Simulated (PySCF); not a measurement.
```xyz
21

C     3.0397    0.4783    0.2433
C     1.7050   -0.1387    0.6287
C     0.5460    0.3717   -0.2207
P    -1.0676   -0.2160    0.3800
C    -1.2816   -1.9128   -0.2134
O    -1.2438   -0.0315    1.8669
C    -2.3358    0.8359   -0.4374
O    -2.4174    1.9981    0.3285
H     3.0134    1.5751    0.3438
H     3.3048    0.2483   -0.8012
H     3.8526    0.1045    0.8836
H     1.7689   -1.2379    0.5477
H     1.4719    0.0720    1.6849
H     0.6655    0.1124   -1.2870
H     0.4785    1.4720   -0.1593
H    -2.2504   -2.2886    0.1456
H    -0.4880   -2.5477    0.2063
H    -1.2464   -1.9638   -1.3119
H    -2.0568    1.0885   -1.4740
H    -3.2893    0.2683   -0.4765
H    -2.2795    1.7071    1.2493
```

Geometry: PBE0-D3(BJ)/def2-SVP.

These are results of PBE0/pcSseg-1, SCF density, gas phase, non-relativistic (PySCF), not measurements.

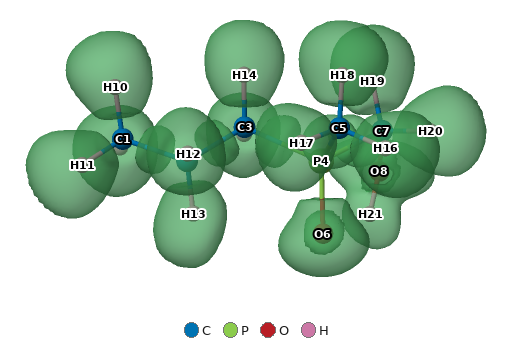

C5H13O2P. Isosurface of the ELF at 0.75 (green), seen from one side. Core shells and regions of very low density are left out.

Question: Where are the electrons localised?

Answer: The ELF exceeds this value in two regions between bonded C–C atoms (shared pairs), three regions between bonded C–P atoms (shared pairs), twelve regions around hydrogen nuclei, one region wrapped around O (its lone pairs, merged into a ring or cap) and one joined region spread over several atoms (H, O), in which their bonds and any lone pairs are merged.

Values along some short contacts:
C–O (1.39 Å): the ELF peaks at about 0.90 between the atoms: a shared but strongly polarised pair. P–O (1.51 Å): the ELF peaks at about 0.80 between the atoms; a short, strongly polar bond.

Timing: the PBE0/pcSseg-1 NMR shielding run behind this (21 atoms in its input) took 87 s of wall time on one thread of Arm Neoverse N1, with a peak memory of 1.1 GiB. The host was shared with other jobs.
